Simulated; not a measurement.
# BP monolayer under biaxial strain in the plane of the sheet, part 2 of 2

Wanted: the shifts of the zone-centre modes of BP monolayer with strain.

DFT LDA, scalar-relativistic, plane waves, PAW; PAW set soft_1.

So far: The structure; Bringing the structure to rest.

## 3. Tight relaxation

Phonons need small forces and stress, so the relaxation is finished with tight tolerances on 12×12×1 k points.

input.yaml reads:

```yaml
crystal:
  lattice:
    - [3.1791878035, 0.0, 0.0]
    - [-1.5895939017, 2.7532574012, 0.0]
    - [0.0, 0.0, 23.8]
  atoms:
    - { symbol: B, position: [0.3333333333, 0.6666666667, 0.4201680672] }
    - { symbol: P, position: [0.6666666667, 0.3333333333, 0.4201680672] }
  periodic: [true, true, false]
kpoints:
  mp_grid: { grid: [12, 12, 1] }
hamiltonian:
  xc: lda
  pseudopotentials: { kind: paw, paw: { folder: soft_1 }, xc_functional: pbe }
scf:
  occupations: { method: fixed }
output:
  forces: true
  stress: true
  eigenvalues: true
  write_density: true
  write_potential: true
  elf: true
  volumetric_format: npy
relax:
  adjacent_minimum: "off"
  f_tol: 0.001
  max_steps: 60
  cell: { stress_2d_tol: 0.002 }
```

Started as:

```sh
$ dft run input.yaml --threads 4 --pin off --max-ram 16384MiB --backend cpu --events-out ev --progress --plain --runs-dir out
```

Numbers of over 12 decimals in the logs are rounded to 6 here.

What it wrote:

```text
[...]
Crystal: 2 atoms, lattice volume = 208.324 Å³
Basis set: ecut = 420 eV, 4075 PW (Γ)
Bands: 8, of which v1, the nominal top of the filled ones, is band 4 counted from 1 (3 counted from 0)
Symmetry: 12 space group operations
[...]
k-points: 19 of 144 (time reversal used)
[...]
° read free of the cell's end (the report's vacuum.weakly_bound_levels)
--- Relaxed structure (3 steps of the walk, 3 accepted, 1 SCFs on fresh bases) ---
[...]
cell:  # Å, volume = 208.3095 Å³
    - [3.179075, -2.8866431331479794e-11, 0.0]
    - [-1.589538, 2.753160, 0.0]
    - [0.0, 0.0, 23.8]
  atoms:
    - { symbol: B, position: [0.333333, 0.666667, 0.420168] }
    - { symbol: P, position: [0.666667, 0.333333, 0.420168] }
[key lines of the parts left out:]
SCF converged after 8 iterations
Free energy (F): -875.586355 eV
Fermi energy:    -5.265230 eV
P = ½ c Tr σ = 0.0000 N/m
```

It took 5.2 s on 4 threads of Arm Neoverse V1, shared host; peak memory 0.43 GiB; 19 s of CPU time.

Little changed from the start: no atom moved by 0.005 Å and no cell edge by 0.1 %.

Numbers from this step:

```yaml
gap_on_the_k_mesh: 0.8041 eV
area_per_atom: 4.376 Å²
```

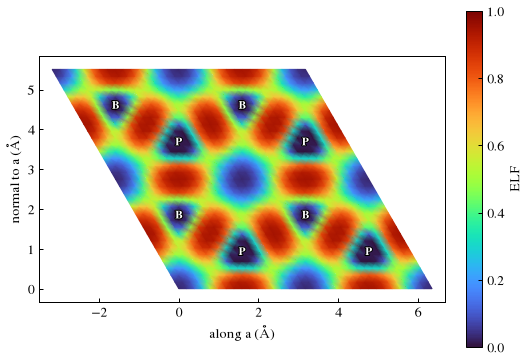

ELF in the ab plane at fractional z = 0.420, with atoms of B and P within 0.2 Å of it. It is the smooth field of the valence electrons, not physical close to the nuclei.

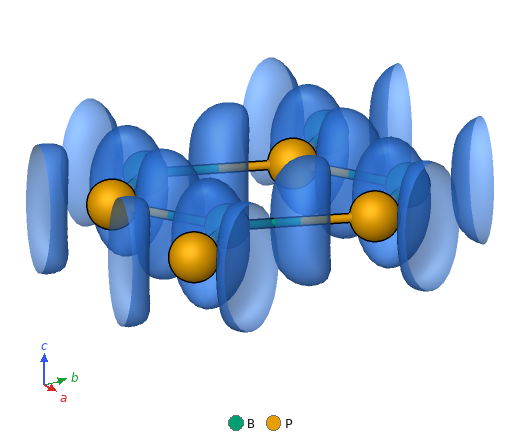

Surface of ELF = 0.85. 2×2×1 cells are drawn.

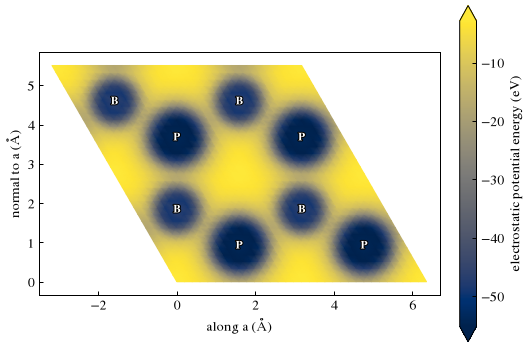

Electrostatic potential energy in the ab plane at fractional z = 0.420, with atoms of B and P within 0.2 Å of it. With pseudopotentials it is smooth inside the atoms' cores, unlike the true potential.

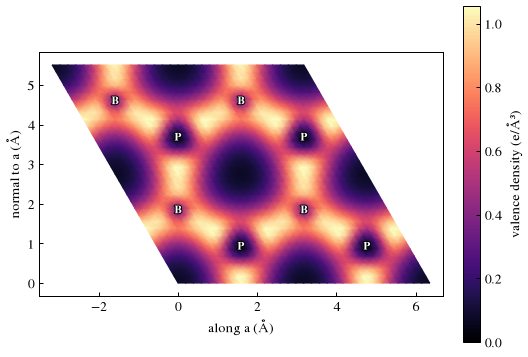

Valence density in the ab plane at fractional z = 0.420, with atoms of B and P within 0.2 Å of it. It is the smooth field of the valence electrons, not physical close to the nuclei.

The forces vanish by symmetry, within the tolerances set.

## 4. Modes at rest

The force constants come from the linear response of the density to a displacement.

The modes at rest are the reference of the series.

input.yaml, the sections that differ from step 3:

```yaml
crystal:
  lattice:
    - [3.1790750675, 0.0, 0.0]
    - [-1.5895375337, 2.753159769, 0.0]
    - [0.0, 0.0, 23.8]
  atoms:
    - { symbol: B, position: [0.3333333333, 0.6666666667, 0.4201680672] }
    - { symbol: P, position: [0.6666666667, 0.3333333333, 0.4201680672] }
  periodic: [true, true, false]
output:
  eigenvalues: true
phonons:
  method: dfpt
# kpoints, hamiltonian, scf: as in step 3
# relax: removed
```

What it wrote:

```text
Warning: crystal.symmetry: narrowed to the stabiliser of the run's FFT grids — unitary ops 12 → 6. A phonons.method: dfpt run fills in the rows of the dynamical matrix that it does not solve by its symmetry operations, which is exact only for operations that map its FFT grids onto themselves: filled in by any other, the frequencies could depend on the order in which like atoms are typed, or, by more than the grids' own error, on where the crystal sits among the grids' points. Excluded: 6 operations. The run can therefore solve more perturbations, solve them on more k-points, or both, and cost more. [rest of the remark cut]
[...]
Crystal: 2 atoms, lattice volume = 208.310 Å³
Basis set: ecut = 420 eV, 4075 PW (Γ), exchange–correlation on 48×48×320 points (8 copies of the dense FFT grid, shifted against one another)
Bands: 8, of which v1, the nominal top of the filled ones, is band 4 counted from 1 (3 counted from 0)
Symmetry: 12 space group operations
k-points: 43 of 144 (irreducible under 2 space group operations, time reversal used)
[...]
SCF iter   1: F=—  HF=-876.565697 eV  |F-HF|=—  |Δ(HF+E_count)|=         —  Δρ=3.30e-2  dr2=2.80e0  ethr=3.10e-3  ⟨swp⟩=8.0  Hψ=3260  notcnv=0  defer=78
[...]
SCF iter  10: F=-875.586330 eV  HF=-875.586330 eV  |F-HF|=7.96e-12  |Δ(HF+E_count)|=  1.02e-11  Δρ=7.95e-8  dr2=1.47e-11  ethr=1.25e-12  ⟨swp⟩=8.0  Hψ=1644  notcnv=0
SCF 1 converged in 10 iterations: F = -875.586330 eV  dr2 = 1.47e-11
[...]
DFPT response loops at Γ: preconditioner auto → none (the input reference at scf.mixing.eps_inf says where Resta's filter doesn't serve); β = 0.50; Broyden in place of MSR1
SCF converged after 10 iterations
Free energy (F): -875.586330 eV
[...]
Internal energy: -875.586330 eV  (E = F + TS)
E sigma→0 (E₀):  -875.586330 eV
Fermi energy:    -5.265257 eV
[...]
--- Band table (eV; the first three rows and the last of 43) ---
[...]
° read free of the cell's end (the report's vacuum.weakly_bound_levels)
--- Phonons (Γ-DFPT): 4 representative perturbations + reference, on 43 of 144 k-points (Σ response iterations 15) ---
  ASR residual: 1.404e-4 → 0.000e0 eV/Å²; symmetrization residual: 8.516e-7 eV/Å²
  The last average, over the group as it would stand without the narrowing to the FFT grids, took up to 1.421e-14 eV/Å² of the zone centre's force constants
  ASR residual per site (eV/Å²): 1.40e-4 7.89e-5
  Γ frequencies (cm⁻¹): 0.00 0.00 0.00 317.12 981.01 981.01
  non-analytic LO–TO correction: not included (Born effective charges unavailable; polar crystals: no LO–TO splitting at Γ)
```

Elapsed: 8.8 s, on 4 threads; peak memory 0.55 GiB; 33 s of CPU time.

Numbers from this step:

```yaml
sum_rule_residual_before_enforcement: 1.40e-4 eV/Å²
point_group: -6m2
highest_optical_mode_at_the_zone_centre_no_lo_to_term: 981.0 cm⁻¹
lowest_optical_zone_centre_mode: 317.1 cm⁻¹
```

Without the LO-TO term. Patterns of degenerate modes are one choice out of their space. Modes at Γ, with each element's share of the kinetic energy:

| mode | frequency (cm⁻¹) | symmetry | B % | P % |
| --- | --- | --- | --- | --- |
| 1 | 0.0 | acoustic | 26 | 74 |
| 2 | 0.0 | acoustic | 26 | 74 |
| 3 | 0.0 | acoustic | 26 | 74 |
| 4 | 317.1 | A2'' | 74 | 26 |
| 5 | 981.0 | E' | 74 | 26 |
| 6 | 981.0 | E' | 74 | 26 |

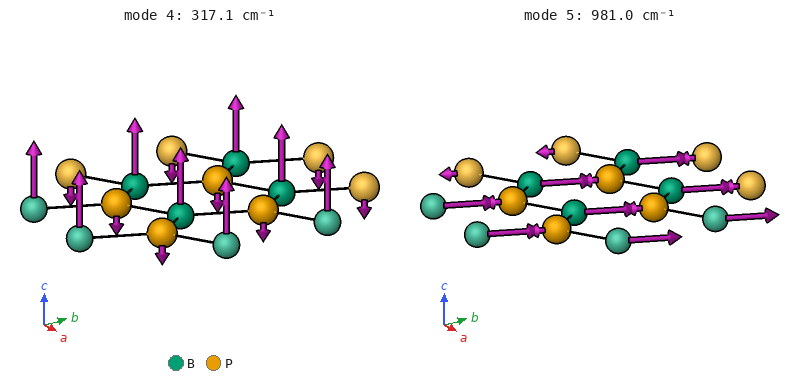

Displacement patterns of modes 4 and 5 at Γ; arrows are exaggerated. 2×2×1 cells are drawn. Some periodic images of atoms are drawn too.

Before it was imposed, the acoustic sum rule was missed by 1.4e-4 eV/Å². Small misses are needed for a sound result but don't prove that mesh and cutoff are converged. The lowest optical mode is real, 317 cm⁻¹.

## 5. Ground state of a member: biaxial strain of +5 % in the plane of the sheet

The cell takes a biaxial strain of +5 % in the plane of the sheet. The cell is held, and symmetry fixes the atoms.

input.yaml, the sections that differ from step 4:

```yaml
crystal:
  lattice:
    - [3.3380288208, 0.0, 0.0]
    - [-1.6690144104, 2.8908177574, 0.0]
    - [0.0, 0.0, 23.8]
  atoms:
    - { symbol: B, position: [0.3333333333, 0.6666666667, 0.4201680672] }
    - { symbol: P, position: [0.6666666667, 0.3333333333, 0.4201680672] }
  periodic: [true, true, false]
scf:
  occupations: { method: gaussian, width: 0.02 }
output:
  forces: true
  stress: true
  eigenvalues: true
# kpoints, hamiltonian: as in step 4
# phonons: removed
```

What it wrote:

```text
[...]
Crystal: 2 atoms, lattice volume = 229.661 Å³
Basis set: ecut = 420 eV, 4567 PW (Γ)
Bands: 8, of which v1, the nominal top of the filled ones, is band 4 counted from 1 (3 counted from 0)
Symmetry: 12 space group operations
[...]
k-points: 19 of 144 (time reversal used)
[...]
SCF iter   1: F=—  HF=-875.916989 eV  |F-HF|=—  |Δ(HF+E_count)|=         —  Δρ=2.45e-2  dr2=1.57e0  ethr=3.10e-3  ⟨swp⟩=11.2  Hψ=2082  notcnv=0
[...]
SCF iter   7: F=-875.353257 eV  HF=-875.353257 eV  |F-HF|=3.51e-9  |Δ(HF+E_count)|=   1.34e-7  Δρ=1.89e-6  dr2=7.89e-9  ethr=1.25e-9  ⟨swp⟩=10.5  Hψ=1139  notcnv=0
SCF 1 converged in 7 iterations: F = -875.353257 eV  dr2 = 7.89e-9
[...]
SCF converged after 7 iterations
Free energy (F): -875.353257 eV
[...]
Internal energy: -875.353257 eV  (E = F + TS)
E sigma→0 (E₀):  -875.353257 eV
Fermi energy:    -5.016715 eV
[...]
--- 2D stress c σ (N/m, compression-positive) ---
       -7.587244       0.000000       0.000000
        0.000000      -7.587244       0.000000
        0.000000       0.000000       0.000000
  P = ½ c Tr σ = -7.5872 N/m
--- Band table (eV; the first three rows and the last of 19) ---
[...]
° read free of the cell's end (the report's vacuum.weakly_bound_levels)
```

Elapsed: 1.2 s, on 4 threads; peak memory 0.42 GiB.

This step gave:

```yaml
gap_on_the_k_mesh: 0.9365 eV
area_per_atom: 4.825 Å²
```

The forces vanish by symmetry.

## 6. Modes of this member: biaxial strain of +5 % in the plane of the sheet

The zone-centre modes follow for biaxial strain of +5 % in the plane of the sheet.

input.yaml, as its differences from that of step 5:

```diff
@@ -15,6 +15,6 @@
 scf:
-  occupations: { method: gaussian, width: 0.02 }
+  occupations: { method: fixed }
 output:
-  forces: true
-  stress: true
   eigenvalues: true
+phonons:
+  method: dfpt
```

What it wrote:

```text
[...]
Crystal: 2 atoms, lattice volume = 229.661 Å³
Basis set: ecut = 420 eV, 4567 PW (Γ), exchange–correlation on 48×48×320 points (8 copies of the dense FFT grid, shifted against one another)
Bands: 8, of which v1, the nominal top of the filled ones, is band 4 counted from 1 (3 counted from 0)
Symmetry: 12 space group operations
k-points: 43 of 144 (irreducible under 2 space group operations, time reversal used)
[...]
SCF iter   1: F=—  HF=-875.916477 eV  |F-HF|=—  |Δ(HF+E_count)|=         —  Δρ=2.48e-2  dr2=1.62e0  ethr=3.10e-3  ⟨swp⟩=7.9  Hψ=3180  notcnv=0  defer=84
[...]
SCF iter   9: F=-875.353232 eV  HF=-875.353232 eV  |F-HF|=1.93e-12  |Δ(HF+E_count)|=  4.67e-11  Δρ=6.58e-8  dr2=1.08e-11  ethr=1.25e-12  ⟨swp⟩=19.8  Hψ=4294  notcnv=0
SCF 1 converged in 9 iterations: F = -875.353232 eV  dr2 = 1.08e-11
[...]
SCF converged after 9 iterations
Free energy (F): -875.353232 eV
[...]
Internal energy: -875.353232 eV  (E = F + TS)
E sigma→0 (E₀):  -875.353232 eV
Fermi energy:    -5.484988 eV
[...]
--- Band table (eV; the first three rows and the last of 43) ---
[...]
° read free of the cell's end (the report's vacuum.weakly_bound_levels)
[...]
ASR residual: 1.070e-4 → 0.000e0 eV/Å²; symmetrization residual: 6.797e-7 eV/Å²
[...]
ASR residual per site (eV/Å²): 1.07e-4 2.39e-5
  Γ frequencies (cm⁻¹): 0.00 0.00 0.00 343.61 809.37 809.37
[...]
```

Wall time 8.1 s (4 threads); peak memory 0.56 GiB.

Numbers from this step:

| Item | Value |
| --- | --- |
| gap on the k-mesh | 0.9364 eV |
| sum-rule residual before enforcement | 1.07e-4 eV/Å² |
| highest optical mode at the zone centre (no LO-TO term) | 809.4 cm⁻¹ |
| lowest optical zone-centre mode | 343.6 cm⁻¹ |

Without the LO-TO term. Patterns of degenerate modes are one choice out of their space. Modes at Γ, with each element's share of the kinetic energy:

| mode | frequency (cm⁻¹) | symmetry | B % | P % |
| --- | --- | --- | --- | --- |
| 1 | 0.0 | acoustic | 26 | 74 |
| 2 | 0.0 | acoustic | 26 | 74 |
| 3 | 0.0 | acoustic | 26 | 74 |
| 4 | 343.6 | A2'' | 74 | 26 |
| 5 | 809.4 | E' | 74 | 26 |
| 6 | 809.4 | E' | 74 | 26 |

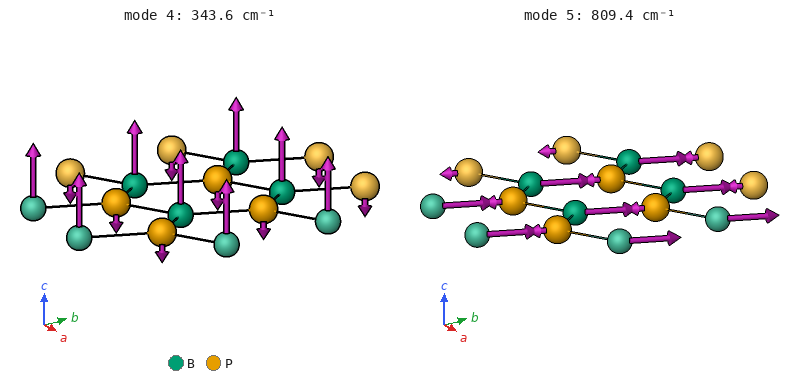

Displacement patterns of modes 4 and 5 at Γ; arrows are exaggerated. 2×2×1 cells are drawn. Some periodic images of atoms are drawn too.

The lowest optical mode is real, 344 cm⁻¹, and the highest lies at 809.4 cm⁻¹.

Between step 4 and this run (strain 5 %) the value for the highest optical mode at the zone centre (no LO-TO term) moves from 981 cm⁻¹ to 809 cm⁻¹ (-17 %).

## 7. Ground state of a member: biaxial strain of -3 % in the plane of the sheet

The cell takes a biaxial strain of -3 % in the plane of the sheet. The cell is held, and symmetry fixes the atoms.

input.yaml, the sections that differ from step 6:

```yaml
crystal:
  lattice:
    - [3.0837028154, 0.0, 0.0]
    - [-1.5418514077, 2.6705649759, 0.0]
    - [0.0, 0.0, 23.8]
  atoms:
    - { symbol: B, position: [0.3333333333, 0.6666666667, 0.4201680672] }
    - { symbol: P, position: [0.6666666667, 0.3333333333, 0.4201680672] }
  periodic: [true, true, false]
scf:
  occupations: { method: gaussian, width: 0.02 }
output:
  forces: true
  stress: true
  eigenvalues: true
# kpoints, hamiltonian: as in step 6
# phonons: removed
```

What it wrote:

```text
[...]
Crystal: 2 atoms, lattice volume = 195.998 Å³
Basis set: ecut = 420 eV, 3823 PW (Γ)
Bands: 8, of which v1, the nominal top of the filled ones, is band 4 counted from 1 (3 counted from 0)
Symmetry: 12 space group operations
[...]
k-points: 19 of 144 (time reversal used)
[...]
E sigma→0 (E₀):  -875.482210 eV
Fermi energy:    -4.751025 eV
[...]
--- 2D stress c σ (N/m, compression-positive) ---
        6.821410      -0.000000       0.000000
        0.000000       6.821410       0.000000
        0.000000       0.000000       0.000000
  P = ½ c Tr σ = 6.8214 N/m
--- Band table (eV; the first three rows and the last of 19) ---
[...]
° read free of the cell's end (the report's vacuum.weakly_bound_levels)
[key lines of the parts left out:]
SCF converged after 8 iterations
Free energy (F): -875.482210 eV
```

It took 1.2 s on 4 threads; peak memory 0.4 GiB.

Numbers from this step:

| Quantity | Value |
| --- | --- |
| gap on the k-mesh | 0.6900 eV |
| area per atom | 4.118 Å² |

The forces vanish by symmetry.

## 8. Zone-centre modes of the member: biaxial strain of -3 % in the plane of the sheet

The zone-centre modes follow for biaxial strain of -3 % in the plane of the sheet.

input.yaml, as its differences from that of step 7:

```diff
@@ -15,6 +15,6 @@
 scf:
-  occupations: { method: gaussian, width: 0.02 }
+  occupations: { method: fixed }
 output:
-  forces: true
-  stress: true
   eigenvalues: true
+phonons:
+  method: dfpt
```

What it wrote:

```text
[...]
Crystal: 2 atoms, lattice volume = 195.998 Å³
Basis set: ecut = 420 eV, 3823 PW (Γ), exchange–correlation on 48×48×320 points (8 copies of the dense FFT grid, shifted against one another)
Bands: 8, of which v1, the nominal top of the filled ones, is band 4 counted from 1 (3 counted from 0)
Symmetry: 12 space group operations
[...]
E sigma→0 (E₀):  -875.482185 eV
Fermi energy:    -5.096003 eV
[...]
--- Band table (eV; the first three rows and the last of 43) ---
[...]
° read free of the cell's end (the report's vacuum.weakly_bound_levels)
[...]
ASR residual: 6.124e-5 → 0.000e0 eV/Å²; symmetrization residual: 1.907e-6 eV/Å²
[...]
ASR residual per site (eV/Å²): 5.73e-5 6.12e-5
  Γ frequencies (cm⁻¹): 0.00 0.00 0.00 273.25 1095.02 1095.02
[...]
[key lines of the parts left out:]
SCF converged after 9 iterations
Free energy (F): -875.482185 eV
```

It took 8.8 s on 4 threads; peak memory 0.54 GiB.

Numbers from this step:

| Quantity | Value |
| --- | --- |
| gap on the k-mesh | 0.6899 eV |
| sum-rule residual before enforcement | 6.12e-5 eV/Å² |
| highest optical mode at the zone centre (no LO-TO term) | 1095 cm⁻¹ |
| lowest optical zone-centre mode | 273.2 cm⁻¹ |

Without the LO-TO term. Patterns of degenerate modes are one choice out of their space. The modes at Γ (shares of kinetic energy by element, %):

| mode | frequency (cm⁻¹) | symmetry | B % | P % |
| --- | --- | --- | --- | --- |
| 1 | 0.0 | acoustic | 26 | 74 |
| 2 | 0.0 | acoustic | 26 | 74 |
| 3 | 0.0 | acoustic | 26 | 74 |
| 4 | 273.2 | A2'' | 74 | 26 |
| 5 | 1095.0 | E' | 74 | 26 |
| 6 | 1095.0 | E' | 74 | 26 |

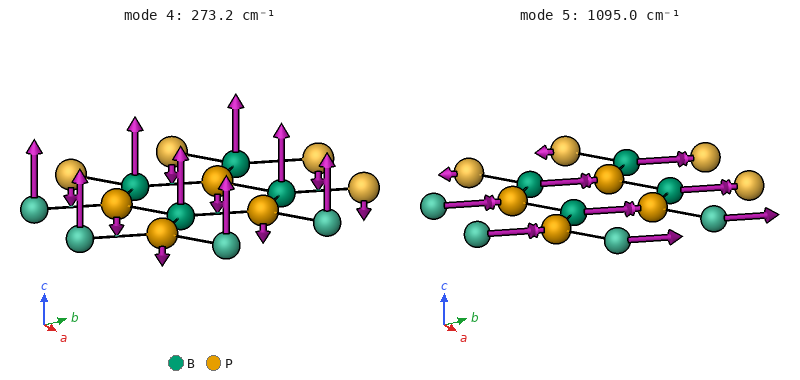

Displacement patterns of modes 4 and 5 at Γ; arrows are exaggerated. 2×2×1 cells are drawn. Some periodic images of atoms are drawn too.

The lowest optical mode is real, 273 cm⁻¹, and the highest lies at 1095.0 cm⁻¹.

Between step 4 and this run (strain -3 %) the value for the highest optical mode at the zone centre (no LO-TO term) moves from 981 cm⁻¹ to 1095 cm⁻¹ (+12 %).

## 9. All members side by side

The members are set side by side, also those not shown above.

Energies are extrapolated to zero smearing, and E0 is that at rest; the cell is clamped and the atoms are relaxed. State of the crystal along the series:

| strain (%) | E - E0 (meV/atom) | gap on mesh (eV) |
| --- | --- | --- |
| -3 | 52.07 | 0.69 |
| -2 | 22.52 | 0.7313 |
| -1 | 5.479 | 0.7694 |
| 0 | 0 | 0.8041 |
| 1 | 5.189 | 0.8359 |
| 2 | 20.21 | 0.865 |
| 3 | 44.26 | 0.8913 |
| 4 | 76.61 | 0.9151 |
| 5 | 116.5 | 0.9365 |

Optical modes are counted from below at rest and tracked from member to member by their patterns, and modes that stay within 0.3 cm⁻¹ of each other stand once; labels, where given, are those at rest; the cell is clamped and the atoms are relaxed. Optical modes along the series:

| strain (%) | optical mode 1 A2'' (cm⁻¹) | optical mode 2 E' (cm⁻¹) |
| --- | --- | --- |
| -3 | 273.2 | 1095 |
| -2 | 291.3 | 1056 |
| -1 | 305.7 | 1018 |
| 0 | 317.1 | 981 |
| 1 | 326.1 | 944.9 |
| 2 | 333 | 909.7 |
| 3 | 338.1 | 875.4 |
| 4 | 341.6 | 842 |
| 5 | 343.6 | 809.4 |

Value and slope at zero strain of a cubic (a lower polynomial where under five rows exist) through the rows within 2 % of rest. Slopes at rest:

| mode | frequency (cm⁻¹) | shift per percent of strain (cm⁻¹) |
| --- | --- | --- |
| optical mode 1 A2'' | 317.1 | 10.17 |
| optical mode 2 E' | 981 | -36.57 |

## 10. What came out

```yaml
members: 9
highest_optical_mode_at_the_zone_centre_no_lo_to_term_at_rest: 981.0 cm⁻¹
optical_mode_1_a2_shift_per_percent: 10.17 cm⁻¹
optical_mode_2_e_shift_per_percent: -36.57 cm⁻¹
```

What this shows: Within 2 % of rest optical mode 1 A2'' bends away from a straight line, so a single slope holds only near rest. The fastest shift in the table of slopes is -36.6 cm⁻¹ for each percent (optical mode 2 E'). These are harmonic frequencies at zero temperature: anharmonic shifts, linewidths and thermal expansion are left out. The starting cell was built on a prototype and not taken from a measurement. The PAW files were made for PBE; the program adapts parts of them to the functional of the run, but their partial waves stay those of PBE, an approximation that was not tested in this session. Only the zone centre was solved, so an instability at another wavevector cannot show here. In a sheet the LO-TO splitting vanishes at the zone centre, so no such term is missing here.

[Logs are printed without paths, hosts, clocks, repeated set-up lines and the standing remarks that a program may print on its own settings, such as how far it seeks lower states.]

[Hosts, paths, dates, database ids (printed as entryN), source tags and the programs' standing remarks are cut or masked in the printed files.]
